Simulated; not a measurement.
# C2H4F2Ge: vertical energies of changing the electron count in Python

Wanted for C2H4F2Ge: vertical energies of changing the electron count. SMILES: FC=[CH][GeH2][F].

Program: an electronic-structure code, driven from Python. Level of theory: B3LYP+D3(BJ)/def2-SVPD. These are calculated values, not measurements.

### 1 The structure

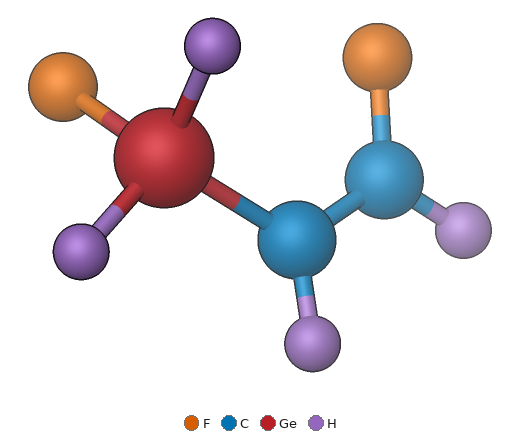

The starting structure, viewed from a chosen angle; fluorine orange, carbon blue, germanium red, hydrogen purple.

The script holds or builds the structure itself.

### 2 Script

run_ip.py

```python
import logging
import sys

import dft as az

logging.basicConfig(stream=sys.stdout, format="%(name)s: %(message)s")
logger = logging.getLogger("c2h4f2ge")
logger.setLevel(logging.INFO)


def energy(molecule, charge=0, unpaired=0):
    calc = (
        molecule.calculation()
        .basis(gaussian="def2-SVPD")
        .functional("b3lyp", dispersion="d3bj")
    )
    if charge:
        calc = calc.charge(charge)
    if unpaired:
        calc = calc.spin("collinear", total=unpaired)
    report = calc.run().report
    if report["published_state_doubts"]:
        print("  doubts:", report["published_state_doubts"])
    return report["free_energy_ev"]


def main() -> None:
    system = (
        az.Crystal.molecule()
        .atom("F", [0.5355, 1.8377, 0.7149])
        .atom("C", [1.2672, 0.8545, 0.275])
        .atom("C", [0.7037, -0.2939, -0.1452])
        .atom("Ge", [-1.0947, -0.5639, -0.1414])
        .atom("F", [-1.9281, 0.5979, -1.21])
        .atom("H", [2.3484, 1.0, 0.2669])
        .atom("H", [1.4101, -1.0973, -0.4631])
        .atom("H", [-1.4397, -1.9865, -0.6588])
        .atom("H", [-1.7139, -0.3946, 1.3447])
    )

    parent = energy(system, 0, 0)
    cation = energy(system, 1, 1)
    logger.info(f"E(N)   = {parent:.5f} eV")
    logger.info(f"E(N-1) = {cation:.5f} eV  (1 unpaired)")
    logger.info(f"vertical ionisation energy {cation - parent:.3f} eV")
    anion = energy(system, -1, 1)
    logger.info(f"E(N+1) = {anion:.5f} eV  (1 unpaired)")
    logger.info(f"vertical electron affinity {parent - anion:.3f} eV" + ("" if anion < parent else " (unbound in this basis)"))
    logger.info(f"fundamental gap IP - EA = {cation + anion - 2 * parent:.3f} eV")


if __name__ == "__main__":
    main()
```

### 3 The run

Command:

```
python run_ip.py
```

Output:

```text
c2h4f2ge: E(N)   = -64080.17777 eV
c2h4f2ge: E(N-1) = -64069.74796 eV  (1 unpaired)
c2h4f2ge: vertical ionisation energy 10.430 eV
c2h4f2ge: E(N+1) = -64079.72496 eV  (1 unpaired)
c2h4f2ge: vertical electron affinity -0.453 eV (unbound in this basis)
c2h4f2ge: fundamental gap IP - EA = 10.883 eV
```

Wall time 55 s (1 thread of Arm Neoverse V1, shared host); peak memory 0.57 GiB.

Lines on the test bed's own set-up are left out of the output.

### 4 What each run gave

From the records of these 3 runs:

| run | system | unpaired or total moment | energy (eV) | <S²> | SCF cycles | CPU time (s) |
| --- | --- | --- | --- | --- | --- | --- |
| 1 | C2H4F2Ge | not set | -64080.1778 | 0.00 | 16 | 7.4 |
| 2 | C2H4F2Ge, charge +1 | 1 | -64069.7480 | 0.75 | 31 | 24 |
| 3 | C2H4F2Ge, charge -1 | 1 | -64079.7250 | 0.76 | 29 | 23 |

Totals carry meaning only in balanced differences at one level of theory.

### 5 What came out

```
                  quantity      value
vertical ionisation energy  10.430 eV
vertical electron affinity  -0.453 eV
             runs compared          3
```

What this shows: The ionisation energy is a difference of two total energies at the neutral geometry. The added electron isn't bound in this basis, so the negative affinity reflects the basis as much as the molecule. At this unrelaxed geometry removing an electron costs 10.43 eV and an added one is unbound in this basis (by 0.45 eV). Caveats:
- The geometry is a force-field or estimated start, not a minimum of this method, and the basis set is short of its limit. All parts are taken at fixed geometry, without zero-point energy. At an unrelaxed start these energies can be a whole eV from those at the minimum, and a small affinity can change sign.
- b3lyp holds the VWN-RPA fit, as in Gaussian; the form of ORCA and Turbomole is b3lyp5.
- A negative electron affinity means that the anion is unbound here; its size hangs on the basis and tends to about zero as the basis grows, and so does its part in any gap built on it.
